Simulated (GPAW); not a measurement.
# BeS: crystal density minus free atoms

BeS, cubic, space group F4̄3m (No. 216), a = 4.889 Å. Plotted is the density by PBE in GPAW (a 450 eV cutoff and 7 × 7 × 7 k-points) minus the superposed densities of free spherical atoms, in a plane that holds the shortest S–Be distance. The geometry is the one relaxed with PBE. Red marks more electrons than in the free atoms, blue fewer; grey discs hide the 0.65 Å about each nucleus in or near the plane.

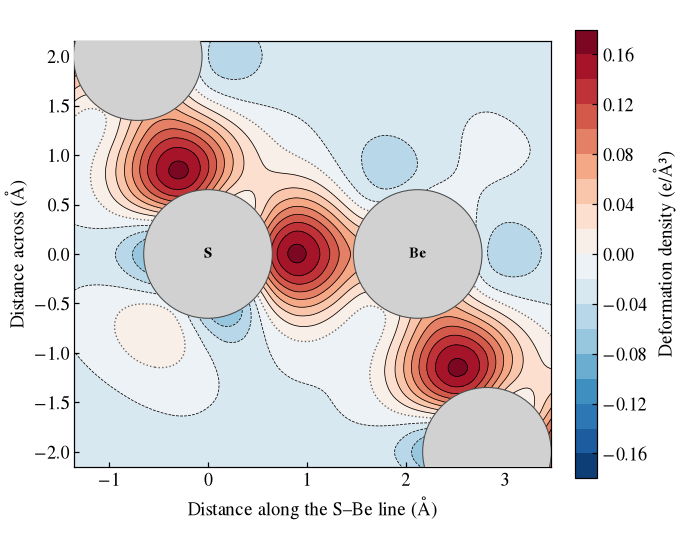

S and Be are 2.12 Å apart, and the deformation density between them is highest about halfway, at 0.178 e/Å³. This pile-up between the nuclei is the sign of a covalent bond. Counted over the region closer to an atom than to any other, the charges are S −0.09 e and Be +0.09 e (positive where electrons were lost). In the whole cell, more than half an ångström from the nuclei, the deformation density runs from −0.101 to 0.179 e/Å³.

Values given without a source come from calculations.

Run time: 3.7 s on 4 MPI ranks of Arm Neoverse V2, shared host (GPAW, SCF and density, PBE, BeS, 2 atoms, k-mesh 7×7×7, cutoff 450 eV).
